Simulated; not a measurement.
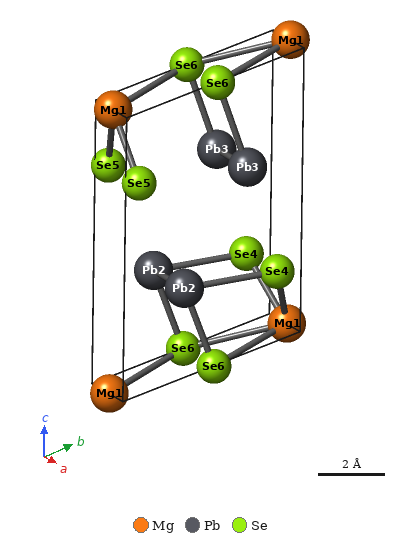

*The structure as given in the input (ball-and-stick view of the cell of the calculation, set on other vectors, seen slightly off an axis; atoms are numbered from 1 in the order of the input). An atom can appear more than once, as a periodic image.*

**Geometry relaxation of MgPb₂Se₃ (part 1 of 3)**

System: MgPb₂Se₃ (6 atoms in the cell).
Method: DFT, PBEsol, plane waves, PAW, no spin polarisation.

The structure was built on a prototype by a generator; it need not be a known phase. Figures and captions count atoms from 1; the log counts them from 0 in places.

Input
```yaml
crystal:
  lattice:
    - [3.0420482854, -8.4647978349, 0.0937488873]
    - [2.8957114219, 8.4140129003, -0.1913987787]
    - [-0.0498991966, -0.0505676492, 3.0580215336]
  atoms:
    - { symbol: Mg, position: [-0.0088383539, -0.0050179151, 0.5136263954] }
    - { symbol: Pb, position: [0.6635723266, 0.3455863711, 0.0222989106] }
    - { symbol: Pb, position: [0.3136778665, 0.6555012579, 0.0146313641] }
    - { symbol: Se, position: [0.1332211622, 0.8886171729, -0.0099862396] }
    - { symbol: Se, position: [0.918651682, 0.1709114226, -0.0315561342] }
    - { symbol: Se, position: [0.4867374031, 0.488491123, 0.0036418734] }
kpoints:
  mp_grid: { grid: [4, 4, 6] }
hamiltonian:
  xc: pbesol
scf:
  occupations: { method: fermi_dirac, width: 0.05 }
relax:
  f_tol: 0.01
  cell: {}
  max_steps: 120
```

Machine: 2 threads of Intel Xeon (Granite Rapids), 32 GiB of memory available, shared host.

Command:
```bash
dft run input.yaml --threads 2 --pin off --max-ram 2211MiB --backend cpu --events-out ev --progress --plain --runs-dir out
```

Output
```
Engine: dft, x86_64-unknown-linux-gnu
Pseudopotentials: kind: paw
Pseudopotential: Mg, paw, valence charge 10, recommended cutoff 420 eV (normal), Mg.paw
Pseudopotential: Pb, paw, valence charge 14, recommended cutoff 420 eV (normal), Pb.paw
Pseudopotential: Se, paw, valence charge 16, recommended cutoff 420 eV (normal), Se.paw
Functional definition: PBEsol
  exchange = pbesol_x
  correlation = pbesol_c
Crystal: 6 atoms, lattice volume = 153.145 Å³
Basis set: ecut = 420 eV, 2973 PW (Γ), exchange–correlation on 128×120×48 points (8 copies of the dense FFT grid, shifted against one another)
Bands: 52, of which v1, the nominal top of the filled ones, is band 43 counted from 1 (42 counted from 0)
Symmetry: 1 space group operations
Space group: P1 (ITA 1), of the structure as read, at distance tolerance 5.4e-5 Å
k-points: 52 of 96 (time reversal used)
Non-local potential: Mg, projectors of the file, l = 0: 3, l = 1: 2, l = 2: 1
Non-local potential: Pb, projectors of the file, l = 0: 2, l = 1: 2, l = 2: 2, l = 3: 2
Non-local potential: Se, projectors of the file, l = 0: 2, l = 1: 2, l = 2: 3, l = 3: 1
PAW form: soft (Blöchl's): semilocal exchange-correlation on the pseudo side does not see the compensation charge
PAW frozen core: Mg, regenerated for the run's functional, and the local potential with it (the file was generated under x = pbe(κ = 0.804, μ = 0.2195149727645171), c = pbe(β = 0.06672455060314922))
PAW frozen core: Pb, regenerated for the run's functional, and the local potential with it (the file was generated under x = pbe(κ = 0.804, μ = 0.2195149727645171), c = pbe(β = 0.06672455060314922))
PAW frozen core: Se, regenerated for the run's functional, and the local potential with it (the file was generated under x = pbe(κ = 0.804, μ = 0.2195149727645171), c = pbe(β = 0.06672455060314922))
PAW one-centre angular grid: Mg, 110 points (default); XC on 64 Gauss nodes
PAW one-centre angular grid: Pb, 590 points (default); XC on 64 Gauss nodes
PAW one-centre angular grid: Se, 590 points (default); XC on 64 Gauss nodes
Initial density: superposition of atomic densities (neutral atoms: chi_scale 0, normalization atom), corrected by the library's trained network
Initial wavefunctions: pseudopotential atomic-orbital guess
Functional: x = pbesol(κ = 0.804, μ = 0.12345679012345678), c = pbesol(β = 0.046)
SCF iter   1: F=—  HF=-41696.164050 eV  |F-HF|=—  |Δ(HF+E_count)|=         —  Δρ=6.83e-3  dr2=2.55e-1  ethr=1.77e-3  ⟨swp⟩=8.4  Hψ=11081  notcnv=0  defer=40
preconditioner: auto → LDOS  [metal: Δε(μ)=0.021 eV  Ē_g=13.943 eV  σ=0.050 eV  W_gap=0.11  n_scr=38 (ndim 8)  ℏωp=20.8 eV  f_vac=0.024  D(μ)=2.33/eV (n_scr^D=12)  β→1.0]
SCF iter   2: F=—  HF=-41696.129591 eV  |F-HF|=—  |Δ(HF+E_count)|=   3.45e-2  Δρ=5.61e-3  dr2=1.43e-1  ethr=2.96e-4  ⟨swp⟩=3.0  Hψ=4392  notcnv=0  defer=119
SCF iter   3: F=—  HF=-41696.113276 eV  |F-HF|=—  |Δ(HF+E_count)|=   1.63e-2  Δρ=1.19e-3  dr2=8.39e-3  ethr=1.66e-4  ⟨swp⟩=2.1  Hψ=3145  notcnv=0  defer=119
SCF iter   4: F=—  HF=-41696.112381 eV  |F-HF|=—  |Δ(HF+E_count)|=   8.95e-4  Δρ=5.27e-4  dr2=1.70e-3  ethr=9.76e-6  ⟨swp⟩=2.1  Hψ=3107  notcnv=0  defer=119
SCF iter   5: F=—  HF=-41696.112194 eV  |F-HF|=—  |Δ(HF+E_count)|=   1.86e-4  Δρ=3.51e-4  dr2=7.14e-4  ethr=1.98e-6  ⟨swp⟩=2.3  Hψ=4591  notcnv=0  defer=119
SCF iter   6: F=—  HF=-41696.112112 eV  |F-HF|=—  |Δ(HF+E_count)|=   8.23e-5  Δρ=1.10e-4  dr2=9.61e-5  ethr=8.30e-7  ⟨swp⟩=1.1  Hψ=2591  notcnv=0  defer=119
SCF iter   7: F=—  HF=-41696.112085 eV  |F-HF|=—  |Δ(HF+E_count)|=   2.70e-5  Δρ=1.98e-5  dr2=2.14e-6  ethr=1.12e-7  ⟨swp⟩=2.0  Hψ=2843  notcnv=0  defer=119
SCF iter   8: F=—  HF=-41696.112085 eV  |F-HF|=—  |Δ(HF+E_count)|=   3.54e-7  Δρ=7.89e-6  dr2=2.18e-7  ethr=2.48e-9  ⟨swp⟩=2.1  Hψ=3378  notcnv=0  defer=119
SCF iter   9: F=-41696.112085 eV  HF=-41696.112085 eV  |F-HF|=5.42e-9  |Δ(HF+E_count)|=   3.85e-8  Δρ=2.28e-6  dr2=1.30e-8  ethr=1.16e-10  ⟨swp⟩=4.6  Hψ=9645  notcnv=0
SCF 1 converged in 9 iterations: F = -41696.112085 eV  dr2 = 1.30e-8
  greatest PAW one-centre occupation: 1.000 electrons in one spin orbital (limit 2), on the Mg atom at site 0 (counted from 0), in its partial waves of l = 0
relax step   1: F+E_penalty+E_count = -41696.11208475 eV  Δ(F+E_penalty+E_count) = +0.000e0 eV  max|allowed force component| = 1.095e0 eV/Å  Δτ_max = 0.0000 Å  P = +3.566 GPa  Ω = 153.145 Å³  (9 SCF iters, dr2 threshold 1.00e-7 eV, accepted)
Crystal: 6 atoms, lattice volume = 157.994 Å³
Basis set: ecut = 420 eV, 3089 PW (Γ), exchange–correlation on 128×120×48 points (8 copies of the dense FFT grid, shifted against one another)
Initial density: handed on by an earlier stage of this run
Initial wavefunctions: those handed on with the density
iter 1 solved again at ethr=7.25e-5 eV; its pass at ethr=3.10e-3 eV (dr2=6.23e-2 eV) is discarded
SCF iter   1: F=—  HF=-41696.662683 eV  |F-HF|=—  |Δ(HF+E_count)|=         —  Δρ=5.90e-3  dr2=6.23e-2  ethr=7.25e-5  ⟨swp⟩=2.4  Hψ=16024  notcnv=0
preconditioner: auto → LDOS  [metal: Δε(μ)=0.025 eV  Ē_g=13.844 eV  σ=0.050 eV  W_gap=0.13  n_scr=42 (ndim 8)  ℏωp=20.5 eV  f_vac=0.022  D(μ)=2.19/eV (n_scr^D=12)  β→1.0]
SCF iter   2: F=—  HF=-41696.649139 eV  |F-HF|=—  |Δ(HF+E_count)|=   1.35e-2  Δρ=2.25e-3  dr2=2.31e-2  ethr=7.24e-5  ⟨swp⟩=3.5  Hψ=5609  notcnv=0
SCF iter   3: F=—  HF=-41696.643854 eV  |F-HF|=—  |Δ(HF+E_count)|=   5.29e-3  Δρ=7.14e-4  dr2=2.15e-3  ethr=2.69e-5  ⟨swp⟩=3.2  Hψ=5096  notcnv=0  defer=2
SCF iter   4: F=—  HF=-41696.643325 eV  |F-HF|=—  |Δ(HF+E_count)|=   5.29e-4  Δρ=1.63e-4  dr2=9.08e-5  ethr=2.50e-6  ⟨swp⟩=2.1  Hψ=4088  notcnv=0  defer=2
SCF iter   5: F=—  HF=-41696.643289 eV  |F-HF|=—  |Δ(HF+E_count)|=   3.56e-5  Δρ=6.38e-5  dr2=9.74e-6  ethr=1.06e-7  ⟨swp⟩=2.0  Hψ=4612  notcnv=0  defer=2
SCF iter   6: F=—  HF=-41696.643287 eV  |F-HF|=—  |Δ(HF+E_count)|=   1.65e-6  Δρ=1.89e-5  dr2=6.30e-7  ethr=1.13e-8  ⟨swp⟩=2.0  Hψ=4686  notcnv=0  defer=2
SCF iter   7: F=-41696.643288 eV  HF=-41696.643288 eV  |F-HF|=4.17e-9  |Δ(HF+E_count)|=   1.86e-7  Δρ=5.88e-6  dr2=5.64e-8  ethr=6.98e-10  ⟨swp⟩=4.0  Hψ=9607  notcnv=0
SCF 2 converged in 7 iterations: F = -41696.643288 eV  dr2 = 5.64e-8
relax step   2: F+E_penalty+E_count = -41696.64328764 eV  Δ(F+E_penalty+E_count) = -5.312e-1 eV  max|allowed force component| = 2.619e-1 eV/Å  Δτ_max = 0.1563 Å  P = +0.296 GPa  Ω = 157.994 Å³  energy of the carried Pulay correction = -4.736e-4 eV  (7 SCF iters, dr2 threshold 6.00e-7 eV, accepted)
[... from here on the SCF iterations and repeated set-up lines of each step are left out, up to the last step ...]
SCF 3 converged in 8 iterations: F = -41696.735095 eV  dr2 = 1.73e-7
relax step   3: F+E_penalty+E_count = -41696.73509466 eV  Δ(F+E_penalty+E_count) = -9.181e-2 eV  max|allowed force component| = 2.192e-1 eV/Å  Δτ_max = 0.1216 Å  P = +0.599 GPa  Ω = 155.044 Å³  energy of the carried Pulay correction = -1.875e-4 eV  (8 SCF iters, dr2 threshold 6.00e-7 eV, accepted)
SCF 4 converged in 7 iterations: F = -41696.774030 eV  dr2 = 2.71e-7
relax step   4: F+E_penalty+E_count = -41696.77403018 eV  Δ(F+E_penalty+E_count) = -3.894e-2 eV  max|allowed force component| = 2.856e-1 eV/Å  Δτ_max = 0.0559 Å  P = -0.065 GPa  Ω = 156.571 Å³  energy of the carried Pulay correction = -3.364e-4 eV  (7 SCF iters, dr2 threshold 6.00e-7 eV, accepted)
SCF 5 converged in 7 iterations: F = -41696.891337 eV  dr2 = 4.64e-7
relax step   5: F+E_penalty+E_count = -41696.89133694 eV  Δ(F+E_penalty+E_count) = -1.173e-1 eV  max|allowed force component| = 2.871e-1 eV/Å  Δτ_max = 0.1950 Å  P = -0.438 GPa  Ω = 158.157 Å³  energy of the carried Pulay correction = -4.892e-4 eV  (7 SCF iters, dr2 threshold 6.00e-7 eV, accepted)
SCF 6 converged in 8 iterations: F = -41696.989992 eV  dr2 = 2.93e-7
relax step   6: F+E_penalty+E_count = -41696.98999178 eV  Δ(F+E_penalty+E_count) = -9.865e-2 eV  max|allowed force component| = 2.103e-1 eV/Å  Δτ_max = 0.2000 Å  P = -0.418 GPa  Ω = 157.547 Å³  energy of the carried Pulay correction = -4.306e-4 eV  (8 SCF iters, dr2 threshold 6.00e-7 eV, accepted)
SCF 7 converged in 8 iterations: F = -41697.087807 eV  dr2 = 3.62e-7
relax step   7: F+E_penalty+E_count = -41697.08780731 eV  Δ(F+E_penalty+E_count) = -9.782e-2 eV  max|allowed force component| = 3.595e-1 eV/Å  Δτ_max = 0.1953 Å  P = -0.495 GPa  Ω = 156.038 Å³  energy of the carried Pulay correction = -2.846e-4 eV  (8 SCF iters, dr2 threshold 6.00e-7 eV, accepted)
SCF 8 converged in 8 iterations: F = -41697.195234 eV  dr2 = 2.49e-7
relax step   8: F+E_penalty+E_count = -41697.19523365 eV  Δ(F+E_penalty+E_count) = -1.074e-1 eV  max|allowed force component| = 3.149e-1 eV/Å  Δτ_max = 0.1963 Å  P = -0.457 GPa  Ω = 154.726 Å³  energy of the carried Pulay correction = -1.562e-4 eV  (8 SCF iters, dr2 threshold 6.00e-7 eV, accepted)
SCF 9 converged in 8 iterations: F = -41697.300327 eV  dr2 = 2.64e-7
relax step   9: F+E_penalty+E_count = -41697.30032680 eV  Δ(F+E_penalty+E_count) = -1.051e-1 eV  max|allowed force component| = 2.406e-1 eV/Å  Δτ_max = 0.1939 Å  P = -0.299 GPa  Ω = 152.721 Å³  energy of the carried Pulay correction = +4.222e-5 eV  (8 SCF iters, dr2 threshold 6.00e-7 eV, accepted)
SCF 10 converged in 8 iterations: F = -41697.402208 eV  dr2 = 1.43e-7
relax step  10: F+E_penalty+E_count = -41697.40220841 eV  Δ(F+E_penalty+E_count) = -1.019e-1 eV  max|allowed force component| = 1.538e-1 eV/Å  Δτ_max = 0.1950 Å  P = +0.094 GPa  Ω = 150.338 Å³  energy of the carried Pulay correction = +2.821e-4 eV  (8 SCF iters, dr2 threshold 6.00e-7 eV, accepted)
SCF 11 converged in 9 iterations: F = -41697.553212 eV  dr2 = 1.14e-7
relax step  11: F+E_penalty+E_count = -41697.55321217 eV  Δ(F+E_penalty+E_count) = -1.510e-1 eV  max|allowed force component| = 1.005e-1 eV/Å  Δτ_max = 0.2000 Å  P = +0.953 GPa  Ω = 148.412 Å³  energy of the carried Pulay correction = +4.792e-4 eV  (9 SCF iters, dr2 threshold 6.00e-7 eV, accepted)
SCF 12 converged in 8 iterations: F = -41697.766678 eV  dr2 = 4.99e-7
relax step  12: F+E_penalty+E_count = -41697.76667781 eV  Δ(F+E_penalty+E_count) = -2.135e-1 eV  max|allowed force component| = 1.782e-1 eV/Å  Δτ_max = 0.1775 Å  P = +1.421 GPa  Ω = 148.412 Å³  energy of the carried Pulay correction = +4.792e-4 eV  (8 SCF iters, dr2 threshold 6.00e-7 eV, accepted)
SCF 13 converged in 7 iterations: F = -41697.948523 eV  dr2 = 7.90e-8
relax step  13: F+E_penalty+E_count = -41697.94852327 eV  Δ(F+E_penalty+E_count) = -1.818e-1 eV  max|allowed force component| = 3.521e-1 eV/Å  Δτ_max = 0.1303 Å  P = +0.808 GPa  Ω = 150.882 Å³  energy of the carried Pulay correction = +2.269e-4 eV  (7 SCF iters, dr2 threshold 6.00e-7 eV, accepted)
SCF 14 converged in 7 iterations: F = -41698.087314 eV  dr2 = 3.08e-7
relax step  14: F+E_penalty+E_count = -41698.08731410 eV  Δ(F+E_penalty+E_count) = -1.388e-1 eV  max|allowed force component| = 2.662e-1 eV/Å  Δτ_max = 0.1108 Å  P = -0.541 GPa  Ω = 154.629 Å³  energy of the carried Pulay correction = -1.468e-4 eV  (7 SCF iters, dr2 threshold 6.00e-7 eV, accepted)
SCF 15 converged in 7 iterations: F = -41698.277097 eV  dr2 = 3.11e-7
relax step  15: F+E_penalty+E_count = -41698.27709727 eV  Δ(F+E_penalty+E_count) = -1.898e-1 eV  max|allowed force component| = 3.267e-1 eV/Å  Δτ_max = 0.2000 Å  P = +0.232 GPa  Ω = 153.942 Å³  energy of the carried Pulay correction = -7.904e-5 eV  (7 SCF iters, dr2 threshold 6.00e-7 eV, accepted)
SCF 16 converged in 7 iterations: F = -41698.410600 eV  dr2 = 6.77e-8
relax step  16: F+E_penalty+E_count = -41698.41059969 eV  Δ(F+E_penalty+E_count) = -1.335e-1 eV  max|allowed force component| = 5.155e-1 eV/Å  Δτ_max = 0.1947 Å  P = +0.735 GPa  Ω = 153.260 Å³  energy of the carried Pulay correction = -1.145e-5 eV  (7 SCF iters, dr2 threshold 6.00e-7 eV, accepted)
SCF 17 converged in 7 iterations: F = -41698.575339 eV  dr2 = 9.91e-8
relax step  17: F+E_penalty+E_count = -41698.57533926 eV  Δ(F+E_penalty+E_count) = -1.647e-1 eV  max|allowed force component| = 4.524e-1 eV/Å  Δτ_max = 0.1945 Å  P = +0.094 GPa  Ω = 153.600 Å³  energy of the carried Pulay correction = -4.521e-5 eV  (7 SCF iters, dr2 threshold 6.00e-7 eV, accepted)
SCF 18 converged in 7 iterations: F = -41698.682194 eV  dr2 = 2.14e-7
relax step  18: F+E_penalty+E_count = -41698.68219400 eV  Δ(F+E_penalty+E_count) = -1.069e-1 eV  max|allowed force component| = 1.093e-1 eV/Å  Δτ_max = 0.2000 Å  P = -0.363 GPa  Ω = 152.879 Å³  energy of the carried Pulay correction = +2.643e-5 eV  (7 SCF iters, dr2 threshold 6.00e-7 eV, accepted)
SCF 19 converged in 6 iterations: F = -41698.694808 eV  dr2 = 3.35e-7
relax step  19: F+E_penalty+E_count = -41698.69480841 eV  Δ(F+E_penalty+E_count) = -1.261e-2 eV  max|allowed force component| = 5.027e-2 eV/Å  Δτ_max = 0.0611 Å  P = +0.138 GPa  Ω = 151.277 Å³  energy of the carried Pulay correction = +1.871e-4 eV  (6 SCF iters, dr2 threshold 6.00e-7 eV, accepted)
SCF 20 converged in 6 iterations: F = -41698.695619 eV  dr2 = 6.44e-8
relax step  20: F+E_penalty+E_count = -41698.69561899 eV  Δ(F+E_penalty+E_count) = -8.106e-4 eV  max|allowed force component| = 1.039e-2 eV/Å  Δτ_max = 0.0233 Å  P = -0.016 GPa  Ω = 151.645 Å³  energy of the carried Pulay correction = +1.500e-4 eV  (6 SCF iters, dr2 threshold 1.58e-7 eV, accepted)
SCF 21 converged in 8 iterations: F = -41698.696218 eV  dr2 = 5.85e-10
relax step  21: F+E_penalty+E_count = -41698.69621792 eV  Δ(F+E_penalty+E_count) = -5.989e-4 eV  max|allowed force component| = 1.826e-2 eV/Å  Δτ_max = 0.0273 Å  P = -0.004 GPa  Ω = 151.694 Å³  energy of the carried Pulay correction = +1.451e-4 eV  (8 SCF iters, dr2 threshold 6.74e-9 eV, accepted)
SCF 22 converged in 7 iterations: F = -41698.697783 eV  dr2 = 9.03e-9
relax step  22: F+E_penalty+E_count = -41698.69778308 eV  Δ(F+E_penalty+E_count) = -1.565e-3 eV  max|allowed force component| = 1.582e-2 eV/Å  Δτ_max = 0.0526 Å  P = -0.032 GPa  Ω = 151.979 Å³  energy of the carried Pulay correction = +1.164e-4 eV  (7 SCF iters, dr2 threshold 2.08e-8 eV, accepted)
SCF 23 converged in 10 iterations: F = -41698.641685 eV  dr2 = 8.14e-9
relax step  23: F+E_penalty+E_count = -41698.64168549 eV  Δ(F+E_penalty+E_count) = +5.610e-2 eV  max|allowed force component| = 6.183e-1 eV/Å  Δτ_max = 0.1989 Å  P = +0.549 GPa  Ω = 152.649 Å³  energy of the carried Pulay correction = +4.944e-5 eV  (10 SCF iters, dr2 threshold 1.56e-8 eV, rejected (line search))
SCF 24 converged in 11 iterations: F = -41698.698097 eV  dr2 = 7.56e-12
relax step  24: F+E_penalty+E_count = -41698.69809707 eV  Δ(F+E_penalty+E_count) = -3.140e-4 eV  max|allowed force component| = 5.368e-3 eV/Å  Δτ_max = 0.0247 Å  P = +0.013 GPa  Ω = 152.004 Å³  energy of the carried Pulay correction = +1.140e-4 eV  (11 SCF iters, accepted)
SCF 25 converged in 8 iterations: F = -41698.845082 eV  dr2 = 3.63e-11
relax step  25: F+E_penalty+E_count = -41698.84508164 eV  Δ(F+E_penalty+E_count) = -1.470e-1 eV  max|allowed force component| = 5.249e-3 eV/Å  Δτ_max = 0.0000 Å  P = +1.347 GPa  Ω = 152.004 Å³  stress off target by 3.67e0 GPa  SCF on the basis re-selected at this cell (its energy is not comparable with the rows above)  (8 SCF iters)
SCF 26 converged in 5 iterations: F = -41698.895488 eV  dr2 = 3.86e-7
```

The PBEsol relaxation behind this (6 atoms in its input) took 4.7 min of wall time on 2 threads of Intel Xeon 6975P-C (Granite Rapids). The machine was shared with other jobs. The program was a development build.
